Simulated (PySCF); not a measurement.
## Electronic structure of C7H9FO in real space

```yaml
atoms:
  - { symbol: C, position_ang: [-2.9427, 0.1958, -0.3905] }
  - { symbol: C, position_ang: [-2.0411, 0.1482, 0.5715] }
  - { symbol: C, position_ang: [-0.8850, -0.8001, 0.5961] }
  - { symbol: C, position_ang: [0.4532, -0.0574, 0.6127] }
  - { symbol: F, position_ang: [0.4895, 0.7178, 1.7905] }
  - { symbol: C, position_ang: [0.7119, 0.8616, -0.5532] }
  - { symbol: C, position_ang: [1.9345, 0.6368, -1.0022] }
  - { symbol: C, position_ang: [2.5646, -0.4625, -0.2055] }
  - { symbol: O, position_ang: [1.5244, -0.9369, 0.6417] }
  - { symbol: H, position_ang: [-3.7628, 0.8925, -0.3654] }
  - { symbol: H, position_ang: [-2.9060, -0.4684, -1.2389] }
  - { symbol: H, position_ang: [-2.0926, 0.8253, 1.4131] }
  - { symbol: H, position_ang: [-0.9204, -1.4139, 1.4994] }
  - { symbol: H, position_ang: [-0.8917, -1.4545, -0.2763] }
  - { symbol: H, position_ang: [-0.0134, 1.5826, -0.8738] }
  - { symbol: H, position_ang: [2.4516, 1.1306, -1.8025] }
  - { symbol: H, position_ang: [3.4071, -0.0927, 0.3940] }
  - { symbol: H, position_ang: [2.9101, -1.2982, -0.8224] }
```

Geometry: GFN2-xTB.

Level of theory: PBE0/pcSseg-1, SCF density, gas phase, non-relativistic (PySCF 2.14.0).

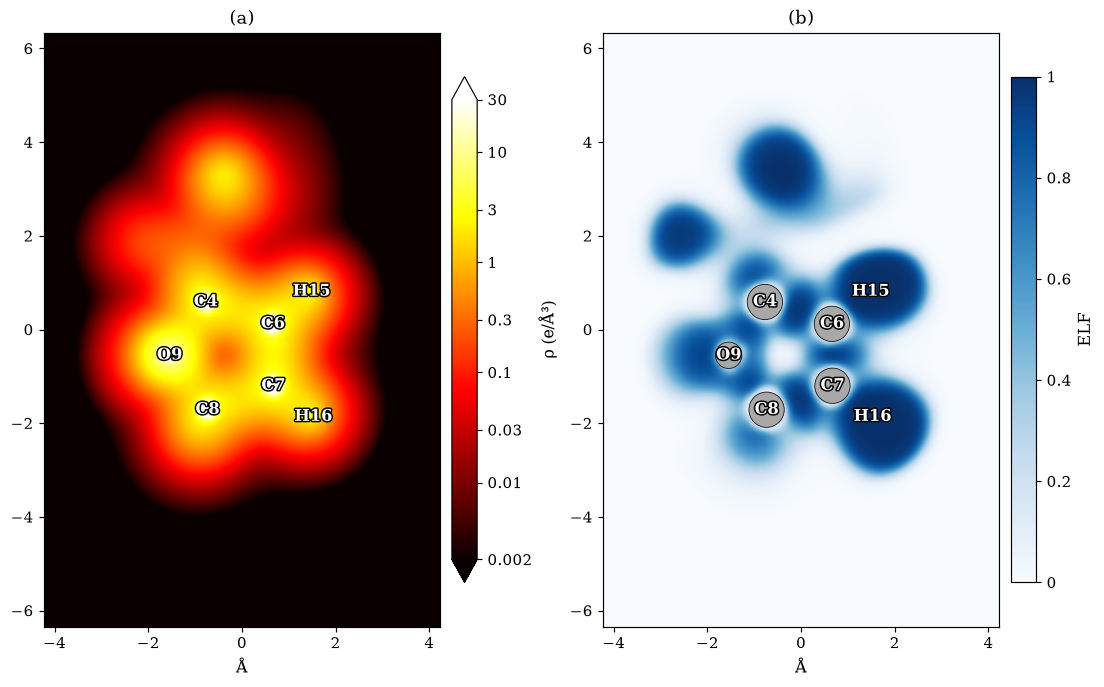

Figure 1. (a) electron density; (b) ELF on the plane of atoms C7, C6 and H15. Grey discs cover the atomic cores in the ELF map.

### What does the map show?

Atoms in the plane: C, O and H.
C–C (1.32 Å): ρ at the midpoint is about 2.3 e/Å³; the ELF peaks at about 0.95 between the atoms: a multiple bond.
C–O (1.39 Å): ρ is about 2.2 e/Å³ halfway, with its minimum of 2 e/Å³ about 0.5 Å from C; the ELF peaks at about 0.90 between the atoms; a polar covalent bond.
C–H (1.07 Å): ρ is about 2.1 e/Å³ halfway; the ELF climbs to about 1 towards the hydrogen, as it does in any bond to H; an ordinary covalent bond to hydrogen.
C–C (1.51 Å): ρ is about 1.8 e/Å³ halfway; the ELF peaks at about 0.95 between the atoms: localised, covalent bonding.
The ELF also peaks beside O9, away from the bonds: lone-pair regions.

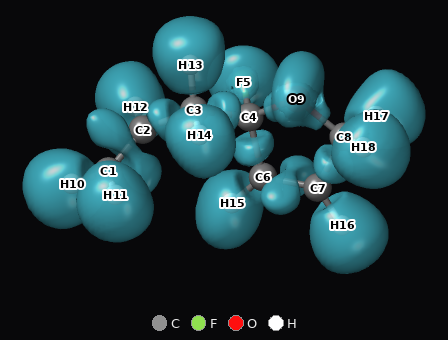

Figure 2. Isosurface of the ELF at 0.75 (cyan), seen at an oblique angle. Core shells and regions of very low density are left out.

### Where are the electrons localised?

The ELF exceeds this value in six regions between bonded C–C atoms (shared pairs), nine regions around hydrogen nuclei, one region on F in which the atom's valence shell and bonds are merged and one region on O in which the atom's valence shell and bonds are merged.

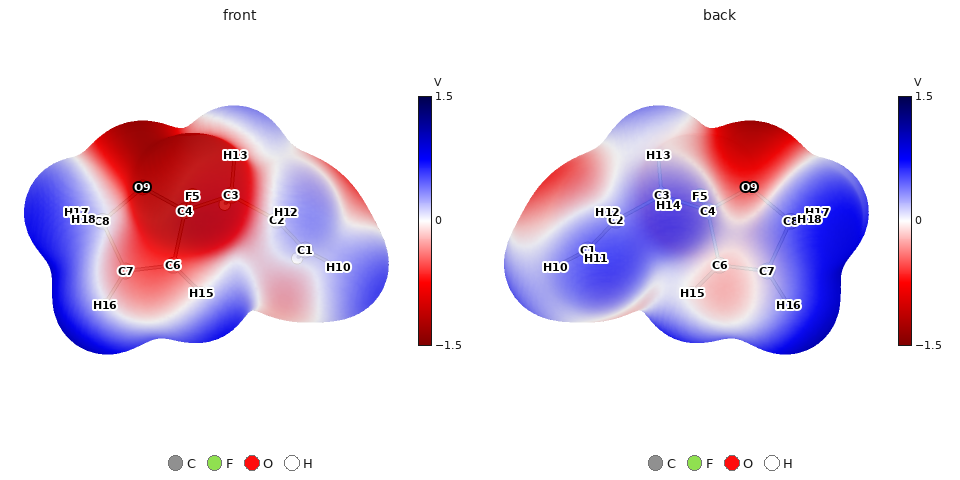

Figure 3. The electrostatic potential painted on the density surface at 0.001 e/bohr³, seen from the front and from behind; the colour scale runs from red (negative) to blue (positive).

### Describe the electrostatic potential map.

The most negative region (about −1.3 V) lies over F5 and O9, the most positive (about +1.0 V) over C7, C8 and H16.

### What dipole moment does the calculation give?

Its dipole moment is 2.63 D.

Cost: the PBE0/pcSseg-1 NMR shielding run behind this (18 atoms in its input) needed 27 s on one thread of AMD EPYC 9R45, with a peak memory of 0.87 GiB. The host was shared, so the time is rough.
